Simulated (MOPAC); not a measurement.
**BH3S (SMILES BS): PM6-DH+**

What is the vertical ionisation energy of BH3S at PM6-DH+? 

The results are computed with MOPAC 23.2.5.

7 further runs of the same task are left out: 1 that didn't finish, 6 set aside as unsound or not needed.

## (1) The structure to begin with

The species is BH3S (5 atoms), meant as a singlet with charge 0. SMILES: `BS`. The shape was relaxed beforehand at PM6-DH+.

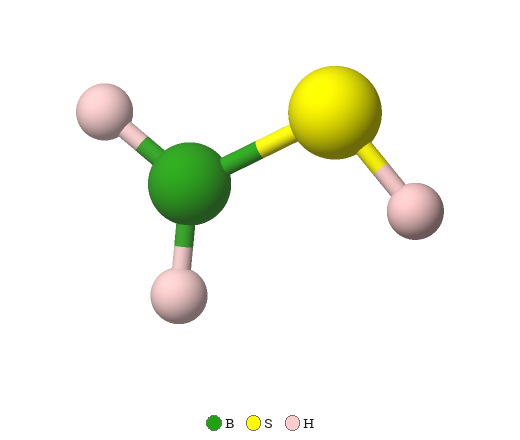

Viewed from a chosen angle; boron green, sulfur yellow, hydrogen pink.

## (2) The harmonic vibrations at PM6-DH+

Input file input.mop:

```
PM6-DH+ THERMO(200,600,200) FORCE AUX(PRECISION=9) THREADS=1
BH3S frequencies

B     -0.390879 1    -0.430251 1     0.101200 1
S      0.172631 1     1.216797 1    -0.150884 1
H     -1.558376 1    -0.535762 1     0.283233 1
H      0.352761 1    -1.352087 1     0.087029 1
H      1.501753 1     1.086011 1    -0.332815 1
```

The run is started by

```console
$ mopac input.mop
```

input.out:

```text
MOPAC v23.2.5
PM6-DH+ CALCULATION RESULTS
[...]
           Empirical Formula: H3 B S  =     5 atoms
      MOLECULAR POINT GROUP   :   Cs
[...]
 DIPOLE           X         Y         Z       TOTAL
 POINT-CHG.    -0.729    -1.038    -0.000     1.269
 HYBRID         0.570    -0.027     0.000     0.571
 SUM           -0.159    -1.065    -0.000     1.077
          GRADIENT NORM =   0.03309
[...]
          ZERO POINT ENERGY      19.009 KCAL/MOL
[...]
 FREQUENCY           527.81         B 1 -- H 4         +36.7% ( 57.7%)      0.0%
[...]
 FREQUENCY           615.68         S 2 -- H 5         +35.2% ( 83.7%)      0.0%
[...]
 FREQUENCY          1085.65         B 1 -- H 3         +49.6% ( 64.7%)      0.6%
[...]
 FREQUENCY          2695.96         S 2 -- H 5         +99.9% (100.0%)    100.0%
[...]
 FREQUENCY          2837.67         B 1 -- H 3         +50.8% ( 71.3%)     95.1%
[...]
 FREQUENCY          2946.29         B 1 -- H 4         +50.1% ( 72.1%)     97.6%
[...]
   TEMP. (K)   PARTITION FUNCTION   H.O.F.    ENTHALPY  HEAT CAPACITY ENTROPY
                                   KCAL/MOL   CAL/MOLE    CAL/K/MOL  CAL/K/MOL
 298.00  VIB.     0.1206D+01                   357.3004     4.1421     1.5706
         ROT.     0.5147D+04                   888.2803     2.9808    19.9639
         INT.     0.6206D+04                  1245.5807     7.1229    21.5346
         TRA.     0.3006D+27                  1480.4672     4.9680    37.3942
         TOT.                        2.860    2726.0479    12.0909    58.9287
 200.00  VIB.     0.1042D+01                    72.4777     1.6702     0.4446
         ROT.     0.2830D+04                   596.1613     2.9808    18.7752
[...]
           FORCE CONSTANT IN CARTESIAN COORDINATES (Millidynes/A)
    ATOM   CHEMICAL       X               Y               Z
   NUMBER   SYMBOL  FORCE CONSTANT  FORCE CONSTANT  FORCE CONSTANT
      1       B        5.321231        7.503985        1.253418
      2       S        3.809116        4.485600        0.191276
      3       H        1.250713        3.781794        0.222817
      4       H        1.646224        3.389554        0.212682
      5       H        0.575918        3.923408        0.092454
[...]
 * JOB ENDED NORMALLY *
[...]
```

Run time: 0.12 s. Hardware: 1 thread of Arm Neoverse N1, shared host.

## (3) The doublet cation: the energy at PM6-DH+

Input file input.mop:

```
UHF DISP DOUBLET CHARGE=1 1SCF PM6-DH+ AUX(PRECISION=6) T=10M THREADS=1
BH3S

B     -0.390879 +1    -0.430251 +1     0.101200 +1
S      0.172631 +1     1.216797 +1    -0.150884 +1
H     -1.558376 +1    -0.535762 +1     0.283233 +1
H      0.352761 +1    -1.352087 +1     0.087029 +1
H      1.501753 +1     1.086011 +1    -0.332815 +1
```

The run is started by

```console
$ mopac input.mop
```

input.out (excerpt; [...] marks lines left out):

```text
MOPAC v23.2.5
PM6-DH+ CALCULATION RESULTS
[...]
           Empirical Formula: H3 B S  =     5 atoms
      MOLECULAR POINT GROUP   :   Cs
[...]
     SCF FIELD WAS ACHIEVED
[...]
                              SUM =        220.11323 KCAL/MOL = FINAL HEAT OF FORMATION
          TOTAL ENERGY            =       -261.01631 EV
          ELECTRONIC ENERGY       =       -566.12532 EV
          CORE-CORE REPULSION     =        305.10901 EV
          COSMO AREA              =         82.63 SQUARE ANGSTROMS
          COSMO VOLUME            =         65.89 CUBIC ANGSTROMS
          IONIZATION POTENTIAL    =         15.973774 EV
          ALPHA SOMO LUMO (EV)    =        -15.974 -5.353
          BETA  SOMO LUMO (EV)    =        -16.334 -8.060
          NO. OF ALPHA ELECTRONS  =          6
          NO. OF BETA  ELECTRONS  =          5
          MOLECULAR WEIGHT        =         45.8937         POINT GROUP:  Cs
[...]
                             CARTESIAN COORDINATES
   1    B       -0.390879000    -0.430251000     0.101200000
   2    S        0.172631000     1.216797000    -0.150884000
   3    H       -1.558376000    -0.535762000     0.283233000
   4    H        0.352761000    -1.352087000     0.087029000
   5    H        1.501753000     1.086011000    -0.332815000
           Empirical Formula: H3 B S  =     5 atoms
      MOLECULAR POINT GROUP   :   Cs
[...]
              NET ATOMIC CHARGES AND DIPOLE CONTRIBUTIONS
  ATOM NO.   TYPE          CHARGE      No. of ELECS.   s-Pop       p-Pop       d-Pop
    1          B           0.286685        2.7133     1.13137     1.58194
    2          S           0.367807        5.6322     1.79191     2.97727     0.86301
    3          H           0.031592        0.9684     0.96841
    4          H           0.078553        0.9214     0.92145
    5          H           0.235363        0.7646     0.76464
 DIPOLE           X         Y         Z       TOTAL
 POINT-CHG.     1.193    -1.318    -0.040     1.778
 HYBRID         0.188     0.645    -0.094     0.679
 SUM            1.380    -0.673    -0.134     1.541
[...]
                    (S**2)  =    1.614180
[...]
 * JOB ENDED NORMALLY *
[...]
```

Wall time 0.08 s (1 thread of Arm Neoverse N1, shared host).

## (4) What came out

Level: PM6-DH+.

| quantity | value |
| --- | --- |
| run 2, PM6-DH+: heat of formation | 2.9 kcal/mol |
| run 2, PM6-DH+: lowest harmonic wavenumber | 528 cm⁻¹ |
| run 2, PM6-DH+: highest harmonic wavenumber | 2946 cm⁻¹ |
| run 2, PM6-DH+: zero-point energy | 79.5 kJ/mol |
| doublet cation: total energy | -9.59217 Eh |
| doublet cation: HOMO energy (over α and β) | -15.97 eV |
| doublet cation: LUMO energy (over α and β) | -8.06 eV |
| doublet cation: dispersion energy | -0.12 kJ/mol |
| doublet cation: heat of formation | 220.1 kcal/mol |
| doublet cation: ⟨S²⟩ | 1.614 |
| vertical ionisation energy (to the doublet cation) | 9.421 eV |

The vertical ionisation energy comes to 9.42 eV (909 kJ/mol). All 9 modes (run 2, PM6-DH+) are real, so the shape is a minimum at this level. ⟨S²⟩ (doublet cation) is 1.61 where a pure doublet has 0.75: the reference is spin-contaminated.
